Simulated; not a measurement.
# ZrBiF6: what a guessed cell relaxes into, part 2 of 3

The task: take a trial cell of ZrBiF6 to zero force and stress.

DFT PBE, scalar-relativistic, plane waves, PAW. The steps go on from the part before.

### Step 3. A loose first relaxation

File input.yaml:

```yaml
crystal:
  lattice:
    - [0.0, 4.25, 4.25]
    - [4.25, 0.0, 4.25]
    - [4.25, 4.25, 0.0]
  atoms:
    - { symbol: Zr, position: [0.5, 0.5, 0.5] }
    - { symbol: Bi, position: [0.0, 0.0, 0.0] }
    - { symbol: F, position: [0.74485756, 0.25514244, 0.25514244] }
    - { symbol: F, position: [0.25514244, 0.74485756, 0.25514244] }
    - { symbol: F, position: [0.25514244, 0.25514244, 0.74485756] }
    - { symbol: F, position: [0.25514244, 0.74485756, 0.74485756] }
    - { symbol: F, position: [0.74485756, 0.25514244, 0.74485756] }
    - { symbol: F, position: [0.74485756, 0.74485756, 0.25514244] }
basis:
  ecutwfc: 420
kpoints:
  mp_grid: { grid: [4, 4, 4] }
hamiltonian:
  xc: pbe
scf:
  occupations: { method: gaussian, width: 0.1 }
  lower_state_search: "off"
output:
  forces: true
  stress: true
  eigenvalues: true
relax:
  adjacent_minimum: "off"
  f_tol: 0.04
  max_steps: 70
  cell: { stress_tol: 0.4 }
```

Launch:

```sh
$ dft run input.yaml --threads 1 --pin off --max-ram 2048MiB --backend cpu --events-out ev --progress --plain --runs-dir out
```

Output:

```text
Warning: RAYON_NUM_THREADS=1 ignored (pool sized by the plan → 1); use --threads N
Engine: dft, aarch64-unknown-linux-gnu
Pseudopotentials: kind: paw
Pseudopotential: Zr, paw, valence charge 12, recommended cutoff 420 eV (normal), Zr.paw
Pseudopotential: Bi, paw, valence charge 15, recommended cutoff 420 eV (normal), Bi.paw
Pseudopotential: F, paw, valence charge 7, recommended cutoff 420 eV (normal), F.paw
Functional definition: PBE
  parameter kappa = 0.804
  parameter beta = 0.06672455060314922
  exchange = pbe_x(kappa = kappa, mu = beta*pi^2/3)
  correlation = pbe_c(beta = beta)
Crystal: 8 atoms, lattice volume = 153.531 Å³
Basis set: ecut = 420 eV, 2975 PW (Γ), exchange–correlation on 90×90×90 points (8 copies of the dense FFT grid, shifted against one another)
Bands: 43, of which v1, the nominal top of the filled ones, is band 35 counted from 1 (34 counted from 0)
Symmetry: 48 space group operations
Space group: Fm-3m (ITA 225), of the structure as read, at distance tolerance 5.4e-5 Å
k-points: 8 of 64
Non-local potential: Zr, projectors of the file, l = 0: 3, l = 1: 2, l = 2: 2, l = 3: 2
Non-local potential: Bi, projectors of the file, l = 0: 2, l = 1: 2, l = 2: 2, l = 3: 2
Non-local potential: F, projectors of the file, l = 0: 2, l = 1: 2, l = 2: 1
PAW form: soft (Blöchl's): semilocal exchange-correlation on the pseudo side does not see the compensation charge
PAW one-centre angular grid: Zr, 590 points (default); XC on 64 Gauss nodes
PAW one-centre angular grid: Bi, 590 points (default); XC on 64 Gauss nodes
PAW one-centre angular grid: F, 110 points (default); XC on 64 Gauss nodes
Initial density: superposition of atomic densities (neutral atoms: chi_scale 0, normalization atom), corrected by the library's trained network
Initial wavefunctions: pseudopotential atomic-orbital guess
Functional: x = pbe(κ = 0.804, μ = 0.2195149727645171), c = pbe(β = 0.06672455060314922)
SCF iter   1: F=—  HF=-21435.854992 eV  |F-HF|=—  |Δ(HF+E_count)|=         —  Δρ=5.34e-3  dr2=9.93e-2  ethr=1.77e-3  ⟨swp⟩=6.1  Hψ=1343  notcnv=0
preconditioner: auto → LDOS  [metal: Δε(μ)=0.046 eV  Ē_g=16.807 eV  σ=0.100 eV  W_gap=0.25  n_scr=26 (ndim 8)  ℏωp=23.4 eV  f_vac=0.315  D(μ)=11.57/eV (n_scr^D=136)  β→1.0]
SCF iter   2: F=—  HF=-21435.851383 eV  |F-HF|=—  |Δ(HF+E_count)|=   3.61e-3  Δρ=4.12e-3  dr2=6.07e-2  ethr=1.44e-4  ⟨swp⟩=2.0  Hψ=436  notcnv=0  defer=5
SCF iter   3: F=—  HF=-21435.841982 eV  |F-HF|=—  |Δ(HF+E_count)|=   9.40e-3  Δρ=2.10e-3  dr2=1.41e-2  ethr=8.80e-5  ⟨swp⟩=2.0  Hψ=395  notcnv=0  defer=5
SCF iter   4: F=—  HF=-21435.840273 eV  |F-HF|=—  |Δ(HF+E_count)|=   1.71e-3  Δρ=1.00e-3  dr2=3.06e-3  ethr=2.05e-5  ⟨swp⟩=2.0  Hψ=532  notcnv=0  defer=5
SCF iter   5: F=—  HF=-21435.839501 eV  |F-HF|=—  |Δ(HF+E_count)|=   7.71e-4  Δρ=3.24e-4  dr2=3.76e-4  ethr=4.44e-6  ⟨swp⟩=2.0  Hψ=538  notcnv=0  defer=5
SCF iter   6: F=—  HF=-21435.839488 eV  |F-HF|=—  |Δ(HF+E_count)|=   1.37e-5  Δρ=1.13e-4  dr2=3.72e-5  ethr=5.45e-7  ⟨swp⟩=2.1  Hψ=381  notcnv=0  defer=5
SCF iter   7: F=—  HF=-21435.839698 eV  |F-HF|=—  |Δ(HF+E_count)|=   2.11e-4  Δρ=4.21e-5  dr2=1.24e-6  ethr=5.39e-8  ⟨swp⟩=2.0  Hψ=538  notcnv=0  defer=12
SCF iter   8: F=—  HF=-21435.839698 eV  |F-HF|=—  |Δ(HF+E_count)|=   1.49e-7  Δρ=9.38e-6  dr2=1.06e-7  ethr=1.80e-9  ⟨swp⟩=2.0  Hψ=587  notcnv=0  defer=12
SCF iter   9: F=-21435.839698 eV  HF=-21435.839698 eV  |F-HF|=6.69e-10  |Δ(HF+E_count)|=   5.94e-8  Δρ=2.14e-6  dr2=6.81e-9  ethr=1.45e-10  ⟨swp⟩=9.6  Hψ=1429  notcnv=0
SCF 1 converged in 9 iterations: F = -21435.839698 eV  dr2 = 6.81e-9
relax step   1: F+E_penalty+E_count = -21435.83969841 eV  Δ(F+E_penalty+E_count) = +0.000e0 eV  max|allowed force component| = 1.482e0 eV/Å  Δτ_max = 0.0000 Å  P = +10.714 GPa  Ω = 153.531 Å³  (9 SCF iters, dr2 threshold 1.00e-7 eV, accepted)
Crystal: 8 atoms, lattice volume = 175.576 Å³
Basis set: ecut = 420 eV, 3479 PW (Γ), exchange–correlation on 90×90×90 points (8 copies of the dense FFT grid, shifted against one another)
Initial density: handed on by an earlier stage of this run
Initial wavefunctions: those handed on with the density
iter 1 solved again at ethr=2.81e-3 eV; its pass at ethr=3.10e-3 eV (dr2=1.94e0 eV) is discarded
SCF iter   1: F=—  HF=-21437.206251 eV  |F-HF|=—  |Δ(HF+E_count)|=         —  Δρ=2.03e-2  dr2=1.94e0  ethr=2.81e-3  ⟨swp⟩=1.0  Hψ=1968  notcnv=0
preconditioner: auto → LDOS  [metal: Δε(μ)=0.048 eV  Ē_g=16.248 eV  σ=0.100 eV  W_gap=0.26  n_scr=26 (ndim 8)  ℏωp=21.9 eV  f_vac=0.372  D(μ)=7.55/eV (n_scr^D=58)  β→1.0]
SCF iter   2: F=—  HF=-21436.808758 eV  |F-HF|=—  |Δ(HF+E_count)|=   3.97e-1  Δρ=9.38e-3  dr2=5.11e-1  ethr=2.81e-3  ⟨swp⟩=2.5  Hψ=540  notcnv=0
SCF iter   3: F=—  HF=-21436.746280 eV  |F-HF|=—  |Δ(HF+E_count)|=   6.25e-2  Δρ=5.70e-3  dr2=3.45e-2  ethr=7.41e-4  ⟨swp⟩=2.5  Hψ=684  notcnv=0  defer=6
SCF iter   4: F=—  HF=-21436.733301 eV  |F-HF|=—  |Δ(HF+E_count)|=   1.30e-2  Δρ=1.14e-3  dr2=1.77e-3  ethr=5.00e-5  ⟨swp⟩=2.0  Hψ=650  notcnv=0  defer=9
SCF iter   5: F=—  HF=-21436.733053 eV  |F-HF|=—  |Δ(HF+E_count)|=   2.48e-4  Δρ=4.69e-4  dr2=1.41e-3  ethr=2.57e-6  ⟨swp⟩=2.0  Hψ=601  notcnv=0  defer=9
SCF iter   6: F=—  HF=-21436.732926 eV  |F-HF|=—  |Δ(HF+E_count)|=   1.27e-4  Δρ=1.90e-4  dr2=2.43e-4  ethr=2.04e-6  ⟨swp⟩=1.1  Hψ=331  notcnv=0  defer=9
SCF iter   7: F=—  HF=-21436.732987 eV  |F-HF|=—  |Δ(HF+E_count)|=   6.11e-5  Δρ=1.33e-4  dr2=7.03e-5  ethr=3.52e-7  ⟨swp⟩=1.4  Hψ=339  notcnv=0  defer=10
SCF iter   8: F=—  HF=-21436.732978 eV  |F-HF|=—  |Δ(HF+E_count)|=   8.78e-6  Δρ=6.17e-5  dr2=2.22e-5  ethr=1.02e-7  ⟨swp⟩=2.2  Hψ=542  notcnv=0  defer=10
SCF iter   9: F=-21436.732975 eV  HF=-21436.732976 eV  |F-HF|=5.47e-7  |Δ(HF+E_count)|=   2.48e-6  Δρ=1.55e-5  dr2=6.76e-7  ethr=1.16e-9  ⟨swp⟩=9.8  Hψ=1596  notcnv=0
SCF 2 converged in 9 iterations: F = -21436.732975 eV  dr2 = 6.76e-7
relax step   2: F+E_penalty+E_count = -21436.73297497 eV  Δ(F+E_penalty+E_count) = -8.933e-1 eV  max|allowed force component| = 7.801e-1 eV/Å  Δτ_max = 0.0750 Å  P = -1.973 GPa  Ω = 175.576 Å³  energy of the carried Pulay correction = -6.026e-2 eV  (9 SCF iters, dr2 threshold 8.00e-7 eV, accepted)
Crystal: 8 atoms, lattice volume = 175.522 Å³
iter 1 solved again at ethr=7.89e-5 eV; its pass at ethr=3.10e-3 eV (dr2=5.45e-2 eV) is discarded
SCF iter   1: F=—  HF=-21436.834797 eV  |F-HF|=—  |Δ(HF+E_count)|=         —  Δρ=4.13e-3  dr2=5.47e-2  ethr=7.89e-5  ⟨swp⟩=1.0  Hψ=1120  notcnv=0
preconditioner: auto → LDOS  [insulator: Δε(μ)=0.151 eV  Ē_g=16.036 eV  σ=0.100 eV  W_gap=0.51  n_scr=26 (ndim 8)  ℏωp=21.9 eV  f_vac=0.351  D(μ)=8.26/eV (n_scr^D=64)  ε∞_Penn≈2.9  β→1.0]
SCF iter   2: F=—  HF=-21436.832239 eV  |F-HF|=—  |Δ(HF+E_count)|=   2.56e-3  Δρ=2.06e-3  dr2=2.86e-2  ethr=7.89e-5  ⟨swp⟩=1.0  Hψ=344  notcnv=0
SCF iter   3: F=—  HF=-21436.828340 eV  |F-HF|=—  |Δ(HF+E_count)|=   3.90e-3  Δρ=8.00e-4  dr2=4.09e-3  ethr=4.14e-5  ⟨swp⟩=1.6  Hψ=353  notcnv=0
SCF iter   4: F=—  HF=-21436.828028 eV  |F-HF|=—  |Δ(HF+E_count)|=   3.12e-4  Δρ=4.61e-4  dr2=3.58e-4  ethr=5.93e-6  ⟨swp⟩=1.4  Hψ=355  notcnv=0
SCF iter   5: F=—  HF=-21436.828005 eV  |F-HF|=—  |Δ(HF+E_count)|=   2.33e-5  Δρ=1.99e-4  dr2=8.27e-5  ethr=5.19e-7  ⟨swp⟩=2.1  Hψ=516  notcnv=0
SCF iter   6: F=—  HF=-21436.828014 eV  |F-HF|=—  |Δ(HF+E_count)|=   8.84e-6  Δρ=1.16e-4  dr2=3.26e-5  ethr=1.20e-7  ⟨swp⟩=2.0  Hψ=499  notcnv=0
SCF iter   7: F=—  HF=-21436.828006 eV  |F-HF|=—  |Δ(HF+E_count)|=   7.87e-6  Δρ=1.87e-5  dr2=1.54e-6  ethr=4.73e-8  ⟨swp⟩=2.0  Hψ=490  notcnv=0
SCF iter   8: F=-21436.828005 eV  HF=-21436.828006 eV  |F-HF|=2.68e-7  |Δ(HF+E_count)|=   1.64e-8  Δρ=9.23e-6  dr2=3.30e-7  ethr=1.16e-9  ⟨swp⟩=7.4  Hψ=1390  notcnv=0
SCF 3 converged in 8 iterations: F = -21436.828005 eV  dr2 = 3.30e-7
relax step   3: F+E_penalty+E_count = -21436.82800548 eV  Δ(F+E_penalty+E_count) = -9.503e-2 eV  max|allowed force component| = 5.896e-1 eV/Å  Δτ_max = 0.0218 Å  P = -1.327 GPa  Ω = 175.522 Å³  energy of the carried Pulay correction = -6.013e-2 eV  (8 SCF iters, dr2 threshold 8.00e-7 eV, accepted)
[... 12 lines left out ...]
relax step   4: F+E_penalty+E_count = -21436.89936929 eV  Δ(F+E_penalty+E_count) = -7.136e-2 eV  max|allowed force component| = 1.578e-1 eV/Å  Δτ_max = 0.0603 Å  P = -0.427 GPa  Ω = 178.928 Å³  energy of the carried Pulay correction = -6.873e-2 eV  (8 SCF iters, dr2 threshold 8.00e-7 eV, accepted)
[... 13 lines left out ...]
relax step   5: F+E_penalty+E_count = -21436.91348160 eV  Δ(F+E_penalty+E_count) = -1.411e-2 eV  max|allowed force component| = 6.716e-2 eV/Å  Δτ_max = 0.0171 Å  P = -0.258 GPa  Ω = 176.888 Å³  energy of the carried Pulay correction = -6.360e-2 eV  (8 SCF iters, dr2 threshold 8.00e-7 eV, accepted)
[... 11 lines left out ...]
relax step   6: F+E_penalty+E_count = -21436.91514640 eV  Δ(F+E_penalty+E_count) = -1.665e-3 eV  max|allowed force component| = 6.162e-3 eV/Å  Δτ_max = 0.0032 Å  P = +0.065 GPa  Ω = 176.555 Å³  energy of the carried Pulay correction = -6.276e-2 eV  (7 SCF iters, dr2 threshold 2.82e-7 eV, accepted)
[... 14 lines left out ...]
relax step   7: F+E_penalty+E_count = -21437.07253237 eV  Δ(F+E_penalty+E_count) = -1.574e-1 eV  max|allowed force component| = 2.333e-3 eV/Å  Δτ_max = 0.0000 Å  P = +1.574 GPa  Ω = 176.555 Å³  stress off target by 1.57e0 GPa  SCF on the basis re-selected at this cell (its energy is not comparable with the rows above)  (9 SCF iters)
[... 12 lines left out ...]
relax step   8: F+E_penalty+E_count = -21437.08542376 eV  Δ(F+E_penalty+E_count) = -1.289e-2 eV  max|allowed force component| = 2.800e-3 eV/Å  Δτ_max = 0.0123 Å  P = +0.274 GPa  Ω = 181.303 Å³  energy of the carried Pulay correction = -1.389e-2 eV  (6 SCF iters, dr2 threshold 8.00e-7 eV, accepted)
iter 1 solved again at ethr=1.18e-7 eV; its pass at ethr=3.10e-3 eV (dr2=8.15e-5 eV) is discarded
SCF iter   1: F=—  HF=-21437.098753 eV  |F-HF|=—  |Δ(HF+E_count)|=         —  Δρ=2.77e-4  dr2=1.94e-5  ethr=1.18e-7  ⟨swp⟩=3.8  Hψ=2365  notcnv=0
preconditioner: auto → LDOS  [metal: Δε(μ)=0.061 eV  Ē_g=15.854 eV  σ=0.100 eV  W_gap=0.32  n_scr=50 (ndim 8)  ℏωp=21.5 eV  f_vac=0.360  D(μ)=8.66/eV (n_scr^D=64)  β→1.0]
SCF iter   2: F=—  HF=-21437.099945 eV  |F-HF|=—  |Δ(HF+E_count)|=   1.19e-3  Δρ=1.20e-4  dr2=1.21e-5  ethr=2.82e-8  ⟨swp⟩=2.6  Hψ=655  notcnv=0
SCF iter   3: F=—  HF=-21437.099954 eV  |F-HF|=—  |Δ(HF+E_count)|=   8.97e-6  Δρ=1.97e-5  dr2=3.73e-7  ethr=1.76e-8  ⟨swp⟩=2.0  Hψ=579  notcnv=0
SCF iter   4: F=—  HF=-21437.100094 eV  |F-HF|=—  |Δ(HF+E_count)|=   1.40e-4  Δρ=8.29e-6  dr2=1.92e-7  ethr=5.41e-10  ⟨swp⟩=2.0  Hψ=588  notcnv=0
SCF iter   5: F=—  HF=-21437.100094 eV  |F-HF|=—  |Δ(HF+E_count)|=   3.54e-8  Δρ=6.37e-6  dr2=1.13e-7  ethr=2.78e-10  ⟨swp⟩=1.8  Hψ=364  notcnv=0
SCF iter   6: F=—  HF=-21437.100094 eV  |F-HF|=—  |Δ(HF+E_count)|=   3.36e-9  Δρ=3.04e-6  dr2=3.35e-8  ethr=1.64e-10  ⟨swp⟩=2.0  Hψ=549  notcnv=0
SCF iter   7: F=—  HF=-21437.100094 eV  |F-HF|=—  |Δ(HF+E_count)|=   4.67e-9  Δρ=1.27e-6  dr2=1.13e-8  ethr=4.86e-11  ⟨swp⟩=2.2  Hψ=524  notcnv=0
SCF iter   8: F=-21437.100094 eV  HF=-21437.100094 eV  |F-HF|=4.69e-10  |Δ(HF+E_count)|=   3.07e-9  Δρ=4.58e-7  dr2=8.58e-10  ethr=7.42e-12  ⟨swp⟩=6.2  Hψ=1199  notcnv=0
SCF 9 converged in 8 iterations: F = -21437.100094 eV  dr2 = 8.58e-10
relax step   9: F+E_penalty+E_count = -21437.10009392 eV  Δ(F+E_penalty+E_count) = -1.467e-2 eV  max|allowed force component| = 2.433e-3 eV/Å  Δτ_max = 0.0000 Å  P = +0.312 GPa  Ω = 181.303 Å³  stress off target by 3.12e-1 GPa  SCF on the basis re-selected at this cell (its energy is not comparable with the rows above)  (8 SCF iters)
basis re-selected at this cell: Δ(F+E_penalty+E_count) = -1.467e-2 eV, ΔP = +0.038 GPa vs the last step (what re-selecting the basis moved, of the pressure what is left beyond the Pulay correction that the steps carried, after the strain that the cell walked since its last selection, with what the two solves' SCF thresholds leave and, on support functions, any second-order correction that the steps lacked; it is no measure of the basis error at this ecutwfc). This SCF's stress stands 3.12e-1 GPa from its target on what of the cell is left free (relax.cell.stress_tol is 4.00e-1 GPa) and its largest allowed force component is 2.43e-3 eV/Å (relax.f_tol is 4.00e-2 eV/Å): within both
SCF converged after 8 iterations
Free energy (F): -21437.100094 eV
Harris-Foulkes:  -21437.100094 eV  (|F-HF|=4.69e-10)
Internal energy: -21437.056777 eV  (E = F + TS)
E sigma→0 (E₀):  -21437.078435 eV
Entropy (-TS):   -0.043317 eV (-5.415 meV/atom)
Fermi energy:    4.913876 eV
--- Per-component energies (eV) ---
  E_band       = -792.462021
  E_kinetic    = 1868.464093
  E_local      = -8181.186661  (includes V_loc(G=0)·N_el)
  E_nonlocal   = 1077.846258
  E_hartree    = 3074.331856
  E_xc         = -791.137172
  E_vxc        = -947.149733  (∫ρ·V_xc dr)
  E_paw        = -14817.035830  (= ΣΔE_a)
  E_vpaw       = -759.112895  (= ΣTr[D̂ρ^β])
  E_aug_tail   = 0.011931  (compensation charges beyond the density's cutoff)
  E_ewald      = -3668.351250
  E_smearing   = -0.043317  (= −TS)
  E_closure    = 0.000000  (closes the sum)
  Σ components = -21437.100094   (vs F -21437.100094, Δ=0.00e0)
--- Forces (eV/Å), atoms counted from 1 ---
  atom   1  Zr     0.00000000    -0.00000000    -0.00000000
  atom   2  Bi    -0.00000000    -0.00000000    -0.00000000
  atom   3  F     -0.00243292    -0.00000000    -0.00000000
  atom   4  F     -0.00000000    -0.00243292    -0.00000000
  atom   5  F     -0.00000000    -0.00000000    -0.00243292
  atom   6  F      0.00243292     0.00000000     0.00000000
  atom   7  F      0.00000000     0.00243292     0.00000000
  atom   8  F      0.00000000     0.00000000     0.00243292
  max |Σ_I F_I| component: 4.92e-18 eV/Å
--- Stress (GPa, compression-positive) ---
        0.312084       0.000000       0.000000
        0.000000       0.312084       0.000000
        0.000000       0.000000       0.312084
  P = ⅓ Tr σ = 0.3121 GPa (3.121 kbar)
--- Band table (eV; the first three rows and the last of 8) ---
  k-point 0: bands = ["-47.0471", "-25.5618", "-25.5618", "-25.5618", "-21.1598", "-21.1598", "-20.9217", "-20.5191", "-20.5191", "-20.5191", "-20.1458", "-20.1458", "-20.0490", "-20.0490", "-20.0490", "-8.0918", "-3.7219", "-3.7219", "-3.0761", "-3.0761", "-3.0761", "-2.9080", "-2.9080", "-2.9080", "-1.8153", "-1.8153", "-1.8153", "-1.8118", "-1.7018", "-1.7018", "-1.7018", "-1.2755", "-1.2755", "-1.2755", "5.4442", "5.4442", "5.4442", "5.9083", "5.9083", "5.9083", "6.9486", "9.4259", "9.4259"]
  k-point 1: bands = ["-47.0471", "-25.5632", "-25.5623", "-25.5623", "-21.0711", "-21.0711", "-20.8867", "-20.5191", "-20.5191", "-20.5191", "-20.4727", "-20.4727", "-20.0882", "-19.8064", "-19.8064", "-8.0073", "-4.0582", "-4.0582", "-3.5361", "-2.8542", "-2.8542", "-2.8488", "-2.6214", "-2.6214", "-2.0417", "-1.8483", "-1.8483", "-1.7271", "-1.7271", "-1.6645", "-1.3478", "-1.3478", "-1.3166", "-1.2120", "4.9805", "5.1530", "5.1530", "5.9853", "5.9853", "6.0636", "7.6772", "9.7336", "9.7336"]
  k-point 2: bands = ["-47.0471", "-25.5646", "-25.5628", "-25.5628", "-20.8480", "-20.8328", "-20.8328", "-20.8143", "-20.8143", "-20.5191", "-20.5190", "-20.5190", "-20.1311", "-19.6985", "-19.6985", "-7.9167", "-4.2592", "-4.2592", "-3.8717", "-2.8065", "-2.7691", "-2.7691", "-2.2936", "-2.2936", "-2.1259", "-1.9356", "-1.9356", "-1.7012", "-1.7012", "-1.6153", "-1.4530", "-1.4530", "-1.3693", "-0.8615", "4.6783", "4.9052", "4.9052", "6.0374", "6.0374", "6.1497", "8.5368", "9.4984", "10.0358"]
  k-point 7: bands = ["-47.0471", "-25.5634", "-25.5622", "-25.5622", "-21.1652", "-21.0482", "-20.8378", "-20.5981", "-20.5191", "-20.5191", "-20.5190", "-20.1482", "-20.0506", "-20.0506", "-19.7762", "-8.0773", "-4.1772", "-3.3493", "-3.0830", "-3.0337", "-3.0337", "-2.7370", "-2.7370", "-2.6378", "-1.9987", "-1.9987", "-1.9572", "-1.8283", "-1.7660", "-1.7660", "-1.5154", "-1.4246", "-1.3852", "-1.3852", "4.9666", "5.2790", "5.2790", "6.0084", "6.0629", "6.0629", "9.5268", "9.5268", "9.5920"]
--- Relaxed structure (7 steps of the walk, 7 accepted, 2 SCFs on fresh bases) ---
  F+E_penalty+E_count = -21437.10009392 eV   max|allowed force component| = 2.433e-3 eV/Å   (the final SCF, on the basis selected at the relaxed cell)
  cell:  # Å, volume = 181.3031 Å³
    - [8.932823842518477e-34, 4.492193351781769, 4.492193351781769]
    - [4.492193351781769, 1.1225741762624698e-33, 4.492193351781769]
    - [4.492193351781769, 4.492193351781769, 4.0762976263164716e-34]
  atoms:
    - { symbol: Zr, position: [0.5, 0.5, 0.5] }
    - { symbol: Bi, position: [-1.4796170824508035e-18, -2.551063935260036e-19, 4.59191508346801e-19] }
    - { symbol: F, position: [0.7265631374272742, 0.2734368625727258, 0.2734368625727258] }
    - { symbol: F, position: [0.2734368625727258, 0.7265631374272742, 0.2734368625727258] }
    - { symbol: F, position: [0.2734368625727258, 0.2734368625727258, 0.7265631374272742] }
    - { symbol: F, position: [0.2734368625727258, 0.7265631374272742, 0.7265631374272741] }
    - { symbol: F, position: [0.7265631374272742, 0.2734368625727258, 0.7265631374272741] }
    - { symbol: F, position: [0.7265631374272742, 0.7265631374272742, 0.2734368625727258] }
```

Run time: 43 s. Hardware: 1 thread of Arm Neoverse V1, shared host; peak memory 0.47 GiB.

Step by step:

```csv
step,E - E(step 1) (eV/cell),largest force component (eV/Å),pressure (GPa),volume (Å³)
1,0.0000,1.4817,10.71,153.53
2,-0.8933,0.7801,-1.97,175.58
3,-0.9883,0.5896,-1.33,175.52
4,-1.0597,0.1578,-0.43,178.93
5,-1.0738,0.0672,-0.26,176.89
6,-1.0754,0.0062,0.06,176.56
7,-1.2328,0.0023,1.57,176.56
8,-1.2457,0.0028,0.27,181.30
9,-1.2604,0.0024,0.31,181.30
```

Step 1 is the start. Steps 7, 9 each repeat the geometry before them on a plane-wave basis chosen anew, so the energy can jump there without any move.

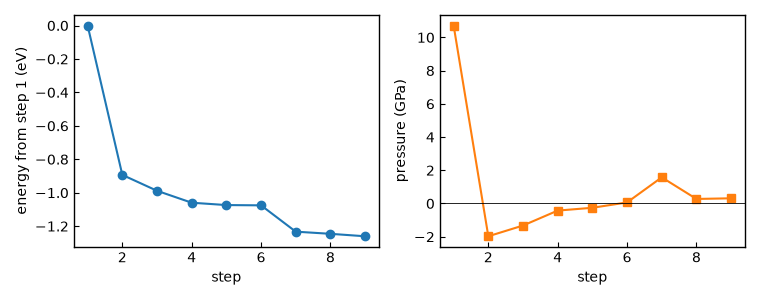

Energy and pressure along the relaxation.

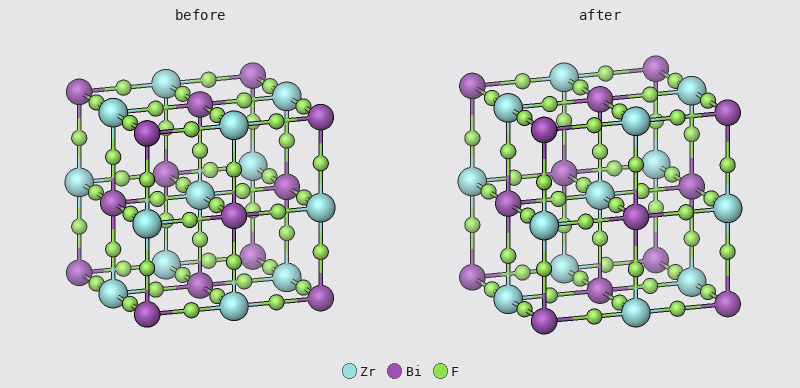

The structure before (left) and after (right) the relaxation, drawn at the same scale.

Lengths and angles in the start's conventional setting:

|  | before | after | change |
| --- | --- | --- | --- |
| a (Å) | 8.500 | 8.984 | +5.7 % |
| b (Å) | 8.500 | 8.984 | +5.7 % |
| c (Å) | 8.500 | 8.984 | +5.7 % |
| volume (Å³/atom) | 19.19 | 22.66 | +18.1 % |
| shortest distance (Å) | 2.081 | 2.036 | -2.2 % |
| space group (0.01 Å) | Fm-3m | Fm-3m | same |

Forces and stress were held to the start's 48 operations: a distortion of lower symmetry was not tested.

(Continued in part 3 of 3.)
